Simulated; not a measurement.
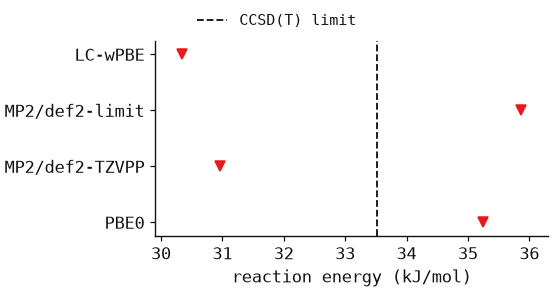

Electronic reaction energy of AlNH₂BrCl ([NH2][Al]([Cl])[Br]) + H₂O (O) → AlNH₃OBr ([NH2][Al]([OH])[Br]) + HCl (Cl) (SMILES in brackets) at several levels (functionals in def2-TZVPP unless a basis is named), isolated molecules at PBE0-D4 triple-zeta geometries, minima by their frequencies, no zero-point or thermal terms. The line is frozen-core CCSD(T) at the basis limit (MP2 extrapolated from triple and quadruple zeta, plus CCSD(T) less MP2 in a smaller set). The distance of MP2/def2-TZVPP to the limit includes basis error. The limit lies 4.9 kJ/mol from CCSD(T)/def2-TZVPP, so the line itself is uncertain by a part of that.

Question: What range do the values span, the line included?

Answer: From 30.3 kJ/mol (LC-wPBE) to 35.9 kJ/mol (MP2/def2-limit).

Question: Which level comes closest to the line (CCSD(T) limit), and which misses most?

Answer: Closest PBE0 (35.2 kJ/mol), against 33.5 kJ/mol; farthest LC-wPBE (30.3 kJ/mol).

Note: no scalar relativity up to krypton; outer-core shells are correlated without core-valence functions, which makes the correlated values less sure.
